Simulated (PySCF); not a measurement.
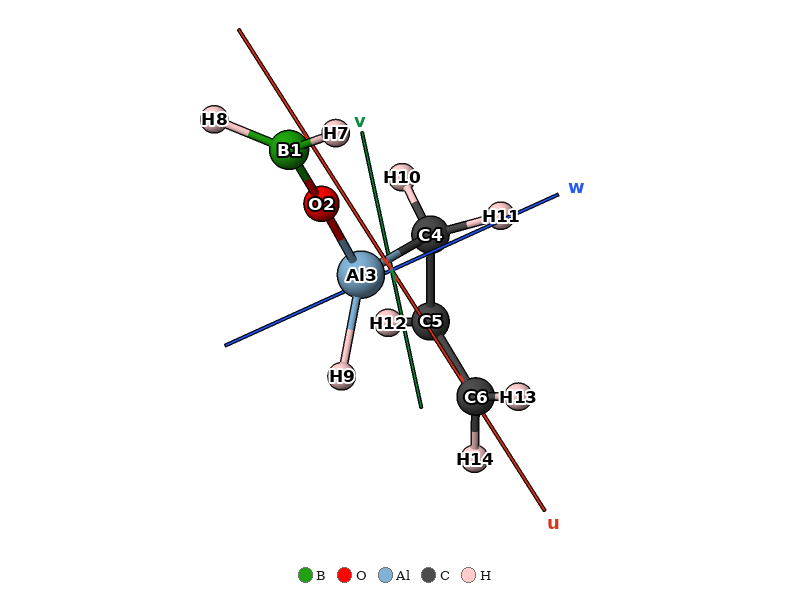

The lines u, v and w are the principal axes of the static dipole polarisability. The geometry was computed by an optimisation with GFN2-xTB. No frequency run is at hand to confirm it as a minimum. Computed with CAM-B3LYP/def2-SVPD (PySCF 2.14.0).

Along which axis is the molecule most polarisable, and along which least?

Most along u (nearly parallel to the O2–Al3 bond), least along w.

Give the three principal values.

u 102.2, v 72.7, w 64.5 bohr³; mean 79.8, anisotropy 34.3 bohr³.

The geometry is semi-empirical. Around Al, B such bond lengths and angles can be off by a tenth of an ångström or more and by several degrees, and values that hang on the shape move with them.

The TDDFT CAM-B3LYP/def2-SVPD run behind this (14 atoms in its input) took 34 s of wall time on one thread of Arm Neoverse V1, with a peak memory of 0.87 GiB. The host was shared with other jobs.
